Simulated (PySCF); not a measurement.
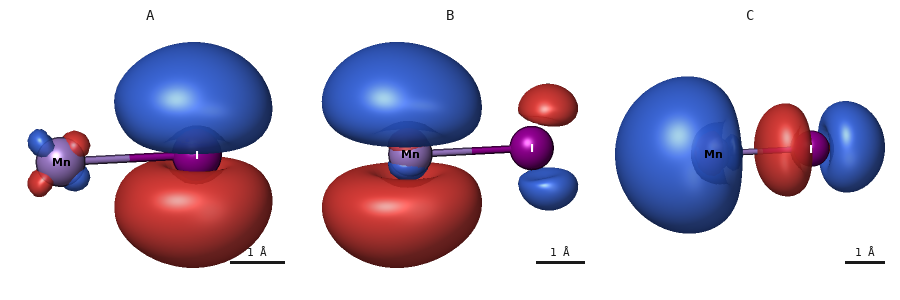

Figure. MnI (septet). Three frontier α-spin orbitals, each drawn at the value that holds 80 % of its norm (blue and red are the two phases), in no order; of a degenerate pair one member is drawn.

Core potentials replace the inner electrons of I.

These are results of PBE0/def2-TZVP, non-relativistic Hamiltonian with scalar-relativistic core potentials where named, at a bond length of 2.611 Å in PySCF 2.14.0, not measurements.

Q: Label each orbital by symmetry, say whether it is occupied, and order them by energy.

A: Orbital A: π, occupied in this spin, −7.22 eV; almost wholly on I.
Orbital C: σ, occupied in this spin, −5.69 eV; mainly on Mn (80 %).
Orbital B: π, empty in this spin, −0.49 eV; mainly on Mn (90 %).
